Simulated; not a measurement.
Nudged elastic band, with input and output: SiH2ClF3

System: SiH2ClF3.
Method: UKS BLYP-D4/def2-SVP.

It belongs to a series of runs on one base structure; here: band between the two ends.

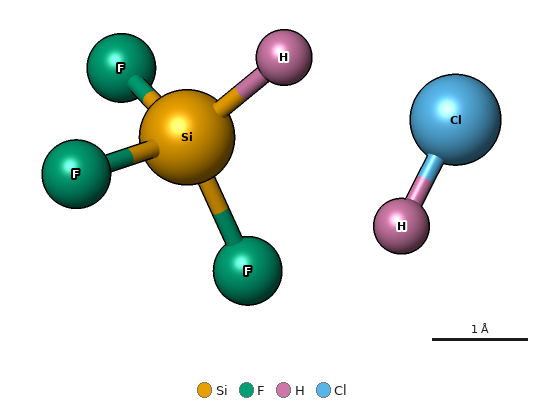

The structure as given in the input (ball-and-stick view, seen at a tilt).

The input
```yaml
crystal:
  periodic: [false, false, false]
  atoms:
    - { symbol: Si, position_ang: [-0.588925, -0.64631, -0.30173] }
    - { symbol: F, position_ang: [1.041268, -0.679644, -0.256749] }
    - { symbol: F, position_ang: [-1.063437, -2.076438, -0.888803] }
    - { symbol: F, position_ang: [-1.029621, 0.496182, -1.353711] }
    - { symbol: H, position_ang: [-1.153365, -0.423014, 1.038646] }
    - { symbol: H, position_ang: [1.710292, 1.160831, 0.611809] }
    - { symbol: Cl, position_ang: [1.083887, 2.168392, 1.150537] }
magnetization:
  spin_polarized: true
basis:
  gaussian: { orbitals: def2-SVP }
hamiltonian:
  xc: blyp
  dispersion: d4
neb:
  order_check: false
  images: 7
  f_tol: 0.05
  max_iterations: 60
  final_atoms:
    - { symbol: Si, position_ang: [-0.76584302, 0.03074477, -0.30262252] }
    - { symbol: F, position_ang: [1.69630344, -0.79103843, 1.02437522] }
    - { symbol: F, position_ang: [-0.1476692, -1.03743834, -1.34821861] }
    - { symbol: F, position_ang: [-2.16152665, 0.55949385, -0.94022259] }
    - { symbol: H, position_ang: [-1.02702419, -0.54560925, 1.02735298] }
    - { symbol: H, position_ang: [1.9077642, 0.09121481, 0.76640406] }
    - { symbol: Cl, position_ang: [0.49809442, 1.69263158, -0.22706953] }
  initial_path:
    images:
      - { positions_ang: [[-0.588925, -0.64631, -0.30173], [1.041268, -0.679644, -0.256749], [-1.063437, -2.076438, -0.888803], [-1.029621, 0.496182, -1.353711], [-1.153365, -0.423014, 1.038646], [1.710292, 1.160831, 0.611809], [1.083887, 2.168392, 1.150537]] }
      - { positions_ang: [[-0.5867951, -0.539362, -0.26164817], [1.06751015, -0.70026893, -0.01422373], [-0.82373486, -1.84511106, -0.99771583], [-1.19999744, 0.51980248, -1.24944043], [-1.16682485, -0.46893, 1.04851282], [1.68205237, 0.95643449, 0.61259516], [1.02788872, 2.07743402, 0.86191918]] }
      - { positions_ang: [[-0.5846652, -0.43241399, -0.22156633], [1.09375231, -0.72089387, 0.22830155], [-0.58403272, -1.61378413, -1.10662866], [-1.37037387, 0.54342297, -1.14516987], [-1.1802847, -0.51484599, 1.05837963], [1.65381274, 0.75203798, 0.61338132], [0.97189045, 1.98647604, 0.57330137]] }
      - { positions_ang: [[-0.58253531, -0.32546599, -0.1814845], [1.11999446, -0.7415188, 0.47082682], [-0.34433058, -1.38245719, -1.2155415], [-1.54075031, 0.56704345, -1.0408993], [-1.19374455, -0.56076199, 1.06824645], [1.62557312, 0.54764147, 0.61416748], [0.91589217, 1.89551806, 0.28468355]] }
      - { positions_ang: [[-0.58040541, -0.21851799, -0.14140267], [1.14623661, -0.76214374, 0.7133521], [-0.10462845, -1.15113025, -1.32445433], [-1.71112674, 0.59066393, -0.93662874], [-1.2072044, -0.60667799, 1.07811327], [1.59733349, 0.34324497, 0.61495364], [0.8598939, 1.80456007, -0.00393427]] }
      - { positions_ang: [[-0.62676481, -0.1562023, -0.18170763], [1.28375332, -0.76936741, 0.79110788], [-0.11538863, -1.12270728, -1.3303954], [-1.82372672, 0.58287141, -0.9375272], [-1.16215935, -0.5914108, 1.06542319], [1.67494117, 0.28023743, 0.65281624], [0.76944403, 1.77657795, -0.05971808]] }
      - { positions_ang: [[-0.67312421, -0.09388661, -0.22201259], [1.42127002, -0.77659109, 0.86886366], [-0.12614882, -1.0942843, -1.33633647], [-1.9363267, 0.57507889, -0.93842566], [-1.1171143, -0.57614362, 1.05273312], [1.75254884, 0.21722989, 0.69067885], [0.67899416, 1.74859583, -0.1155019]] }
      - { positions_ang: [[-0.71948362, -0.03157092, -0.26231756], [1.55878673, -0.78381476, 0.94661944], [-0.13690901, -1.06586132, -1.34227754], [-2.04892667, 0.56728637, -0.93932413], [-1.07206924, -0.56087643, 1.04004305], [1.83015652, 0.15422235, 0.72854145], [0.58854429, 1.7206137, -0.17128571]] }
      - { positions_ang: [[-0.76584302, 0.03074477, -0.30262252], [1.69630344, -0.79103843, 1.02437522], [-0.1476692, -1.03743834, -1.34821861], [-2.16152665, 0.55949385, -0.94022259], [-1.02702419, -0.54560925, 1.02735298], [1.9077642, 0.09121481, 0.76640406], [0.49809442, 1.69263158, -0.22706953]] }
```

Run as:
```bash
dft run input.yaml --threads 2 --pin off --max-ram 3072MiB --backend cpu --events-out ev --progress --plain --runs-dir out
```

Log
```
Engine: dft, aarch64-unknown-linux-gnu
Functional definition: BLYP
  parameter beta = 0.0042
  parameter a = 0.04918
  parameter b = 0.132
  parameter c = 0.2533
  parameter d = 0.349
  exchange = b88_x(beta = beta)
  correlation = lyp_c(a = a, b = b, c = c, d = d)
951 factors; their error is unknown
mean field evaluation 1: about -28570.1829 eV, gradient 3.8e1 eV
mean field evaluation 2: about -28557.6053 eV, gradient 7.6e1 eV
mean field evaluation 4: about -28574.5931 eV, gradient 1.2e0 eV
mean field evaluation 8: about -28574.6042 eV, gradient 3.2e-2 eV
mean field evaluation 16: about -28574.5348 eV, gradient 3.1e-5 eV
mean field -28574.53479358 eV, -1050.0947851488 hartree, gradient 3.1e-5 eV, S^2 0.000000; 0 other end points of the search recorded, 0 dependent functions left out
the calculation of the forces begins
reference -28574.53508773 eV, -1050.0947959585 hartree; 30, 30 occupied and 58, 58 virtual orbitals, 951 factors
951 factors; their error is unknown
mean field evaluation 32: about -28573.9571 eV, gradient 5.5e-5 eV
mean field -28573.95707923 eV, -1050.0735545379 hartree, gradient 5.5e-5 eV, S^2 0.000000; 0 other end points of the search recorded, 0 dependent functions left out
[... from here on the field's lines of each further geometry are left out, up to the last ...]
NEB iter   1: max|band force component| = 5.975e0 eV/Å  barrier→ = 2.1060 eV  barrier← = 1.5672 eV  Δτ_max = 0.1908 Å  (246 SCF iters)
NEB iter   2: max|band force component| = 2.868e0 eV/Å  barrier→ = 1.4780 eV  barrier← = 0.9393 eV  Δτ_max = 0.2000 Å  (226 SCF iters)
NEB iter   3: max|band force component| = 1.314e0 eV/Å  barrier→ = 1.5215 eV  barrier← = 0.9828 eV  Δτ_max = 0.1937 Å  (226 SCF iters)
NEB iter   4: max|band force component| = 1.191e0 eV/Å  barrier→ = 1.3909 eV  barrier← = 0.8522 eV  Δτ_max = 0.2000 Å  (214 SCF iters)
NEB iter   5: max|band force component| = 1.511e0 eV/Å  barrier→ = 1.3281 eV  barrier← = 0.7894 eV  Δτ_max = 0.1001 Å  (212 SCF iters)
NEB iter   6: max|band force component| = 3.793e-1 eV/Å  barrier→ = 1.3004 eV  barrier← = 0.7617 eV  CI = image 5  Δτ_max = 0.1443 Å  (208 SCF iters)
NEB iter   7: max|band force component| = 5.084e-1 eV/Å  barrier→ = 1.4199 eV  barrier← = 0.8812 eV  CI = image 5  Δτ_max = 0.0330 Å  (213 SCF iters)
NEB iter   8: max|band force component| = 2.600e-1 eV/Å  barrier→ = 1.4100 eV  barrier← = 0.8712 eV  CI = image 5  Δτ_max = 0.0342 Å  (201 SCF iters)
NEB iter   9: max|band force component| = 1.069e-1 eV/Å  barrier→ = 1.4097 eV  barrier← = 0.8709 eV  CI = image 5  Δτ_max = 0.0149 Å  (204 SCF iters)
the calculation of the forces begins
reference -28573.82672162 eV, -1050.0687639841 hartree; 30, 30 occupied and 58, 58 virtual orbitals, 951 factors
951 factors; their error is unknown
mean field evaluation 704: about -28573.0933 eV, gradient 9.2e-6 eV
mean field -28573.09329307 eV, -1050.0418109821 hartree, gradient 9.2e-6 eV, S^2 0.000000; 1 other end points of the search recorded, 0 dependent functions left out
the calculation of the forces begins
reference -28573.09356700 eV, -1050.0418210489 hartree; 30, 30 occupied and 58, 58 virtual orbitals, 951 factors
NEB iter  10: max|band force component| = 4.621e-2 eV/Å  barrier→ = 1.4092 eV  barrier← = 0.8705 eV  CI = image 5  Δτ_max = 0.0000 Å  (394 SCF iters)
```

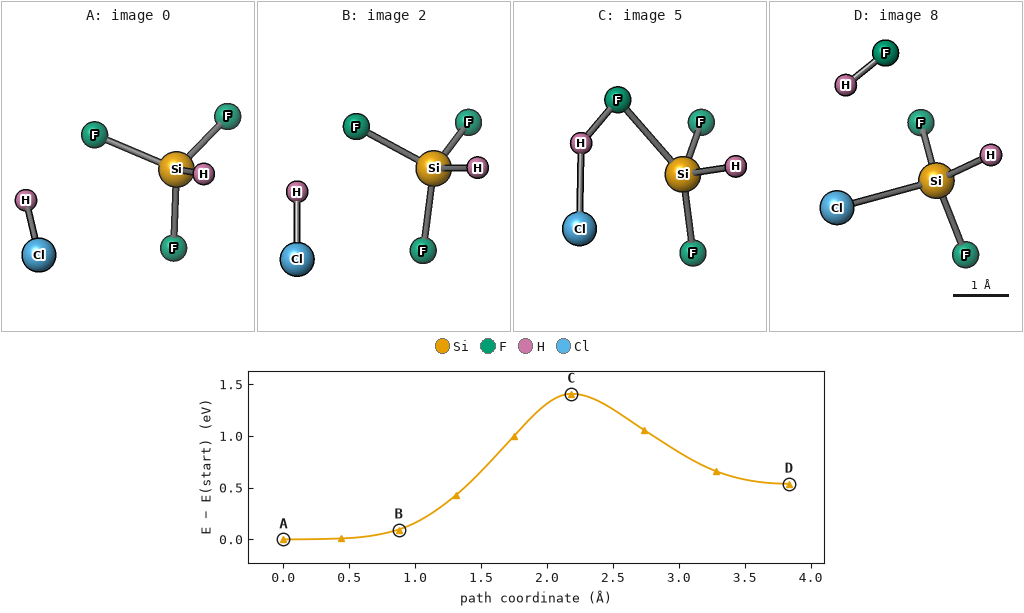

Images of the last band (counted from 0; ball-and-stick, seen at a tilt) above the energy along the path; the line is a cubic interpolation that uses the forces. The highest image is number 5, 1.409 eV above the start and 0.871 eV above the end (the climbing image); the end lies 0.539 eV above the start. The path is 3.83 Å long. The band converged in 10 iterations.

```
Total energy: -28573.40972436 eV, -1050.0534396175 hartree
Atom 0 at    -0.482973    -0.238464    -0.166590 Å, force     0.036761     0.020490     0.012923 eV/Å
Atom 1 at     1.282133    -0.653384     0.370386 Å, force    -0.027281    -0.027465    -0.008066 eV/Å
Atom 2 at    -0.362963    -1.532781    -1.152099 Å, force     0.001342    -0.000751    -0.007624 eV/Å
Atom 3 at    -1.445339     0.679844    -1.110105 Å, force    -0.007619    -0.001340    -0.002146 eV/Å
Atom 4 at    -1.154601    -0.544926     1.107508 Å, force    -0.004709    -0.004417     0.006492 eV/Å
Atom 5 at     1.472754     0.465844     0.557819 Å, force     0.009234     0.029528     0.008806 eV/Å
Atom 6 at     0.691089     1.823866     0.393079 Å, force    -0.007726    -0.016046    -0.010385 eV/Å
Dipole moment:     0.165369    -0.002040     0.311472 e Å
this run last wrote the band of iteration 10 to [file]
```

The last band as extended XYZ (Å, eV, eV/Å)
```
7
Properties=species:S:1:pos:R:3:forces:R:3 image=0 energy=-28574.81870
Si   -0.5889   -0.6463   -0.3017    0.0149   0.0148   0.0071
F     1.0413   -0.6796   -0.2567   -0.0072  -0.0014  -0.0019
F    -1.0634   -2.0764   -0.8888   -0.0031  -0.0079  -0.0029
F    -1.0296    0.4962   -1.3537   -0.0036  -0.0039  -0.0021
H    -1.1534   -0.4230    1.0386   -0.0023  -0.0018  -0.0023
H     1.7103    1.1608    0.6118   -0.0011   0.0008   0.0010
Cl    1.0839    2.1684    1.1505    0.0025  -0.0006   0.0011
7
Properties=species:S:1:pos:R:3:forces:R:3 image=1 energy=-28574.80948
Si   -0.5973   -0.6685   -0.2549   -0.0019  -0.0068  -0.0069
F     1.0248   -0.7150   -0.0816   -0.0058   0.0015  -0.0159
F    -1.0092   -2.0229   -1.0356   -0.0168  -0.0160   0.0132
F    -0.9707    0.5820   -1.2032    0.0062  -0.0090  -0.0125
H    -1.2619   -0.5930    1.0569    0.0028   0.0052  -0.0055
H     1.6723    1.1482    0.5589    0.0114   0.0208  -0.0019
Cl    1.1420    2.2692    0.9594    0.0041   0.0043   0.0296
7
Properties=species:S:1:pos:R:3:forces:R:3 image=2 energy=-28574.72339
Si   -0.5741   -0.6244   -0.2103   -0.0180  -0.1045  -0.0251
F     1.0398   -0.6977    0.0653   -0.0521   0.0193  -0.1120
F    -0.8504   -1.9213   -1.1318   -0.1730  -0.1383   0.0437
F    -1.0097    0.6560   -1.0885    0.1423  -0.0321  -0.0217
H    -1.2789   -0.6412    1.0824   -0.0503  -0.0802  -0.0328
H     1.5793    1.0108    0.5781    0.0458   0.1762   0.0021
Cl    1.0941    2.2177    0.7048    0.1053   0.1595   0.1458
7
Properties=species:S:1:pos:R:3:forces:R:3 image=3 energy=-28574.38901
Si   -0.5285   -0.5288   -0.1869   -0.0540  -0.3584  -0.0332
F     1.0826   -0.7052    0.1795   -0.1949   0.0477  -0.2561
F    -0.6533   -1.7940   -1.1823   -0.3674  -0.3449  -0.0112
F    -1.1517    0.6784   -1.0676    0.3817  -0.0334   0.0281
H    -1.2333   -0.5843    1.1035   -0.1064  -0.1513  -0.0345
H     1.5189    0.8683    0.5885    0.0771   0.4615   0.0449
Cl    0.9654    2.0656    0.5651    0.2639   0.3788   0.2620
7
Properties=species:S:1:pos:R:3:forces:R:3 image=4 energy=-28573.82114
Si   -0.4816   -0.3929   -0.1752    0.0488  -0.5348   0.0111
F     1.1540   -0.7062    0.2841   -0.4258  -0.1115  -0.3039
F    -0.4764   -1.6454   -1.2002   -0.3374  -0.3912  -0.1593
F    -1.3069    0.6849   -1.0811    0.4134  -0.0379   0.1092
H    -1.1923   -0.5529    1.1026   -0.0904  -0.0699  -0.0055
H     1.4707    0.7029    0.5869   -0.0106   0.8281   0.0672
Cl    0.8326    1.9097    0.4829    0.4020   0.3172   0.2812
7
Properties=species:S:1:pos:R:3:forces:R:3 image=5 energy=-28573.40945
Si   -0.4830   -0.2385   -0.1666    0.0368   0.0205   0.0129
F     1.2821   -0.6534    0.3704   -0.0273  -0.0275  -0.0081
F    -0.3630   -1.5328   -1.1521    0.0013  -0.0008  -0.0076
F    -1.4453    0.6798   -1.1101   -0.0076  -0.0013  -0.0021
H    -1.1546   -0.5449    1.1075   -0.0047  -0.0044   0.0065
H     1.4728    0.4658    0.5578    0.0092   0.0295   0.0088
Cl    0.6911    1.8239    0.3931   -0.0077  -0.0160  -0.0104
7
Properties=species:S:1:pos:R:3:forces:R:3 image=6 energy=-28573.75682
Si   -0.5681   -0.0957   -0.1864   -0.1318   0.2276  -0.0384
F     1.4421   -0.6920    0.5364    0.2241  -0.1004   0.2596
F    -0.2362   -1.3666   -1.1530    0.1863   0.2673  -0.0224
F    -1.6806    0.6548   -1.1037   -0.3424  -0.0084   0.0035
H    -1.1367   -0.5380    1.1017    0.0117   0.0121  -0.0249
H     1.6219    0.2699    0.6072    0.2350  -0.3084   0.0961
Cl    0.5576    1.7676    0.1977   -0.1828  -0.0897  -0.2734
7
Properties=species:S:1:pos:R:3:forces:R:3 image=7 energy=-28574.15887
Si   -0.6898   -0.0122   -0.2293   -0.1102   0.0783  -0.0405
F     1.6031   -0.7672    0.7551    0.1414  -0.0876   0.2092
F    -0.1252   -1.1807   -1.1979    0.1025   0.1848  -0.0583
F    -1.9405    0.6054   -1.0570   -0.2363  -0.0238   0.0354
H    -1.1304   -0.5257    1.0817   -0.0043   0.0093  -0.0293
H     1.7674    0.1641    0.6534    0.1384  -0.1080   0.0558
Cl    0.5156    1.7162   -0.0060   -0.0316  -0.0530  -0.1722
7
Properties=species:S:1:pos:R:3:forces:R:3 image=8 energy=-28574.27997
Si   -0.7658    0.0307   -0.3026   -0.0011  -0.0017   0.0036
F     1.6963   -0.7910    1.0244    0.0006  -0.0027   0.0010
F    -0.1477   -1.0374   -1.3482    0.0004  -0.0034  -0.0035
F    -2.1615    0.5595   -0.9402   -0.0021   0.0016  -0.0008
H    -1.0270   -0.5456    1.0274    0.0009   0.0009  -0.0009
H     1.9078    0.0912    0.7664   -0.0009   0.0039  -0.0002
Cl    0.4981    1.6926   -0.2271    0.0022   0.0015   0.0009
```

Key numbers

| quantity | value |
| --- | --- |
| outcome | converged |
| highest image above the start | 1.409 eV |
| highest image above the end | 0.871 eV |
| hardware | 2 threads of Arm Neoverse V1, 24 GiB of memory available, shared host |
| wall time | 2.8 min (CPU time 5.4 min) |
| peak memory | 0.15 GiB |

Notes

Whether the highest image is a saddle point, and of what order, was not checked.
